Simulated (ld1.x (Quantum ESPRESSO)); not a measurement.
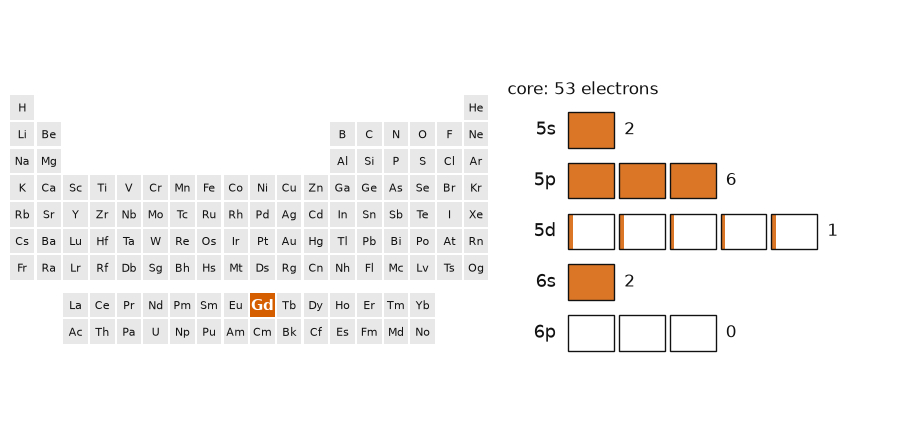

Left, the place of gadolinium in the periodic table; right, the valence shells of the reference configuration: a box for each of the 2l + 1 orbitals, shaded by the share of the shell that is filled, with the electron count at the right. The shells are those of the unaltered input.

Pseudopotential generation for Gd

Gadolinium (Gd, Z = 64), core [Kr] 4d10 4f7, reference valence 5s2 5p6 5d1 6s2 6p0, valence charge 11. (This line and the method describe the unaltered input from which the odd one was made.) Level asked for: PAW potential, PBE, fully relativistic, made with ld1.x (Quantum ESPRESSO) 7.5.

### Input
```
 &input
   title='Gd', zed=64., rel=2, dft='PBE', iswitch=3,
   config='[Xe] 4f7 5d1 5f-2 6s2 6p0', rel_dist='average',
   nld=7, rlderiv=2.55, eminld=-6.0, emaxld=5.0, deld=0.02
 /
 &inputp
   pseudotype=3, lpaw=.true., tm=.true., lloc=-1, rcloc=2.10,
   nlcc=.true., new_core_ps=.true., rcore=1.65,
   which_augfun='BESSEL', rmatch_augfun=1.80,
   file_pseudopw='Gd.UPF', file_wfcaegen='ae.wfc', file_wfcncgen='nc.wfc', file_beta='beta', file_chi='chi', file_wfcusgen='us.wfc'
 /
8
5S  1  0   2.00   0.00  1.75  2.30  0.0
6S  2  0   2.00   0.00  1.75  2.30  0.0
7P  2  1   6.00   0.00  2.05  2.35  0.0
6P  3  1   0.00   0.00  2.05  2.35  0.0
5D  3  2   1.00   0.00  1.95  2.10  0.0
5D  3  2   0.00   0.75  1.95  2.10  0.0
5F  4  3  -2.00   0.25  1.65  1.90  0.0
5F  4  3  -2.00   1.95  1.65  1.90  0.0
 &test
   configts(1)='5s2 5p6 5d1 6s2 6p0'
 /
```

Launched with:
```bash
ld1.x < Gd.in > Gd.out
```

### Output
```
     Program LD1 v.7.5

 %%%%%%%%%%%%%%%%%%%%%%%%%%%%%%%%%%%%%%%%%%%%%%%%%%%%%%%%%%%%%%%%%%%%%%%%%%%%%%
     Error in routine ld1_setup (3):
     no all electron for this ps
 %%%%%%%%%%%%%%%%%%%%%%%%%%%%%%%%%%%%%%%%%%%%%%%%%%%%%%%%%%%%%%%%%%%%%%%%%%%%%%

     stopping ...
```

### Outcome

```tsv
quantity	value
outcome	refused by the program
hardware	1 CPU thread, shared host
```

### What went wrong

The input is odd on purpose: label 5P replaced by a shell that config does not hold. The generator stopped with the message “ld1_setup: no all electron for this ps”. The open f shell is frozen into the core, so the potential fits one valence alone and carries no f magnetism.

The calculation behind this lasted 0.49 s of wall time on one thread (processor not recorded).
